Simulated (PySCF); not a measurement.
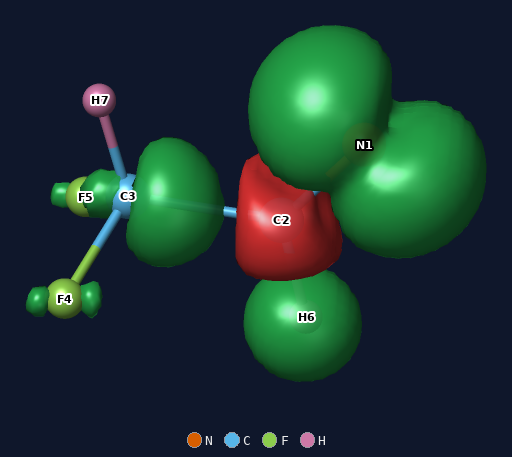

*C$_{2}$H$_{2}$F$_{2}$N (SMILES [N]=CC(F)F) (doublet). Isosurfaces of the spin density (α minus β) at +0.03 (green) and −0.03 e/Å³ (red), seen at an oblique angle.*

Geometry: GFN2-xTB.

Method: UKS B3LYP, pcH-1 on C F H N, non-relativistic, mean-field spin-orbit, GIAO (PySCF 2.14.0, density-fitted response routines).

```yaml
atoms:
  - { symbol: N, position_ang: [1.7134, 0.2514, 0.8335] }
  - { symbol: C, position_ang: [0.9129, -0.0538, -0.0244] }
  - { symbol: C, position_ang: [-0.6180, 0.0697, 0.0907] }
  - { symbol: F, position_ang: [-1.1791, -1.1413, -0.0895] }
  - { symbol: F, position_ang: [-1.0777, 0.8668, -0.8927] }
  - { symbol: H, position_ang: [1.1825, -0.4623, -1.0077] }
  - { symbol: H, position_ang: [-0.9307, 0.4744, 1.0629] }
```

### Describe the spin distribution.

The unpaired spin (1 electron) lies mostly on N1 (about 0.8), H6 (about 0.1) and C3 (about 0.1), in electrons by Hirshfeld's partition.

The PySCF run behind this (7 atoms in its input) took 11 s of wall time on one thread of Arm Neoverse V2, with a peak memory of 0.51 GiB. The host was shared with other jobs.
